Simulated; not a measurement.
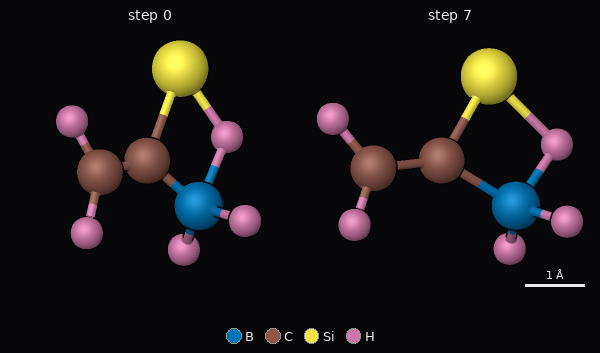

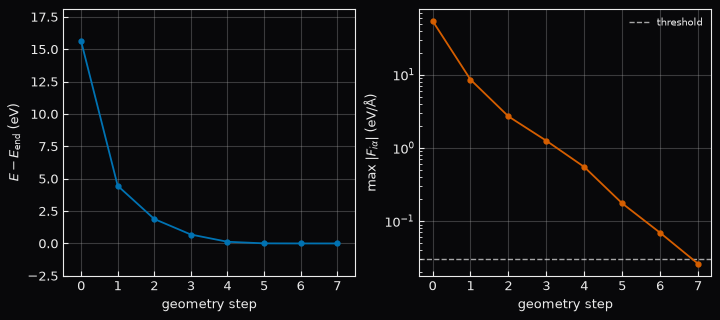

First and last geometry of a relaxation of C2H5BSi, with the history of the run. A ball-and-stick model, seen at a tilt.



These are results of RKS PBE-D4/def2-SVP, not measurements. Settings: force threshold 0.03 eV/Å; at most 250 steps.

Did the run converge, and what did it change?

It converged. The largest move after the best rigid fit is that of an H atom, 0.76 Å. Largest moves by element: H 0.76 Å, C 0.52 Å, B 0.34 Å, Si 0.21 Å. Near-neighbour distances that change, for instance: B–C 1.949 → 2.782 Å, C–C 0.968 → 1.356 Å, C–Si 2.549 → 2.937 Å, B–C 1.210 → 1.570 Å. Bond angles that change, for instance: B–H–Si 117.2° → 94.4°, C–B–H 78.8° → 100.6°, C–Si–H 60.2° → 81.4°. After 7 geometry steps the energy has fallen by 15.629 eV. The largest force component goes from 54 to 0.026 eV/Å. The run took 13 s on 2 threads of Arm Neoverse V2 (shared host).

```json
{"step": "0", "E − E(0), eV": "0.0000", "largest force component, eV/Å": "54.3743"}
{"step": "1", "E − E(0), eV": "-11.1724", "largest force component, eV/Å": "8.5820"}
{"step": "2", "E − E(0), eV": "-13.7399", "largest force component, eV/Å": "2.6996"}
{"step": "3", "E − E(0), eV": "-14.9391", "largest force component, eV/Å": "1.2548"}
{"step": "4", "E − E(0), eV": "-15.4981", "largest force component, eV/Å": "0.5502"}
{"step": "5", "E − E(0), eV": "-15.6217", "largest force component, eV/Å": "0.1752"}
{"step": "6", "E − E(0), eV": "-15.6285", "largest force component, eV/Å": "0.0695"}
{"step": "7", "E − E(0), eV": "-15.6293", "largest force component, eV/Å": "0.0262"}
```
